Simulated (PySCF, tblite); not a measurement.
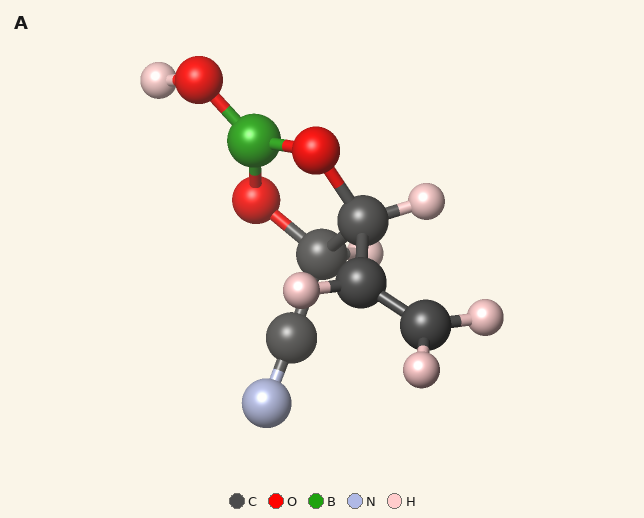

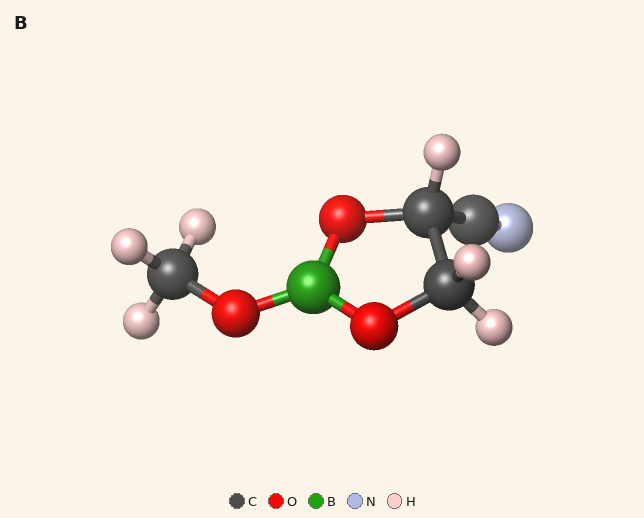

Two related species, optimised with GFN2-xTB; properties computed with PySCF 2.14.0. Both: charge 0, singlet.

Question: What are A and B?

Answer: A is C5H6BNO3 (C=C[C@@H]1OB(O)O[C@@H]1C#N), B is C4H6BNO3 (COB1OC[C@@H](C#N)O1).

Compare them. With PBE0/pcSseg-1: dipole moment (D), HOMO–LUMO gap (eV), HOMO energy (Kohn–Sham orbital) (eV), shielding of B (ppm), Hirshfeld charge of B (e), IAO charge of B (e). With GFN2-xTB: mean B–O length (Å).

```csv
quantity,A,B
dipole moment (D),2.50,2.93
HOMO–LUMO gap (eV),7.78,8.49
HOMO energy (Kohn–Sham orbital) (eV),−8.20,−8.64
shielding of B (ppm),78.1,78.8
Hirshfeld charge of B (e),0.29,0.29
IAO charge of B (e),0.62,0.61
mean B–O length (Å),1.363,1.365
```

Each is one conformer, and GFN2-xTB frequency runs at these geometries show minima.

The geometry is semi-empirical. Around B such bond lengths and angles can be off by a tenth of an ångström or more and by several degrees, and values that hang on the shape move with them.

Wall-clock times with 15 to 16 atoms in the input: PBE0/pcSseg-1 NMR shielding in PySCF (2 runs), 49 to 76 s each. They ran on one thread of Arm Neoverse N1. The hosts were shared, so the times are rough.
